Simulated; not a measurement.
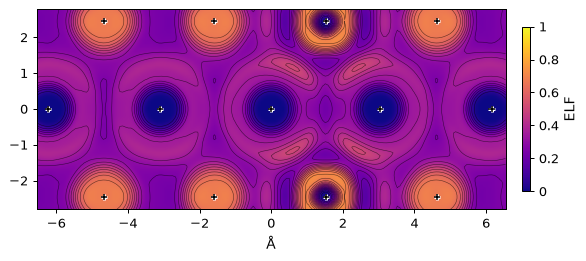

The electron localisation function on a plane through atoms (crosses mark nuclei in the plane).

Theory: DFT, PBEsol, plane waves, PAW.

Candidates:
A. SiGe2Sb4, a = 4.08 Å, b = 4.08 Å, c = 40.23 Å, α = 90.00°, β = 90.00°, γ = 120.00°. Space group R-3m; a cell that goes back to a database of computed crystals (as listed there, or changed since), not necessarily the ambient phase; started from the MgIn2Se4-166 prototype, which need not be the ambient phase.
B. Sb4Pt3W, a = 3.47 Å, b = 3.47 Å, c = 12.39 Å, α = 90.00°, β = 90.00°, γ = 90.00°. Space group P4/mmm; a cell that goes back to a database of computed crystals (as listed there, or changed since), not necessarily the ambient phase; started from the Tl4Br3Cl-123 prototype, which need not be the ambient phase; changed on purpose from its base cell (shaken).
C. Na2ZnF4, a = 6.65 Å, b = 9.19 Å, c = 3.17 Å, α = 89.99°, β = 90.00°, γ = 90.01°. Space group Cmmm; a cell that goes back to a database of computed crystals (as listed there, or changed since), not necessarily the ambient phase; started from the Al2ZnSe4-6 prototype, which need not be the ambient phase; changed on purpose from its base cell (shaken).

Q: Which system is this?

A: Candidate B: Sb4Pt3W on the (11̄0) plane of the conventional cell, which holds Sb, Pt and W. Sb–Pt (2.89 Å): the ELF is about 0.35 at the midpoint. Sb–W (2.89 Å): the ELF is about 0.45 at the midpoint.

Cost: 3 timed runs behind this (PBEsol relaxation; inputs of 7 to 8 atoms) needed 45 to 95 s of wall time each, on 4 threads of Arm Neoverse V1 or Arm Neoverse V2. Launch command: `dft run input.yaml --threads 4 --pin off --max-ram 4608MiB --backend cpu --events-out ev --progress --plain --runs-dir out`. The hosts were shared, and the program was a development build.
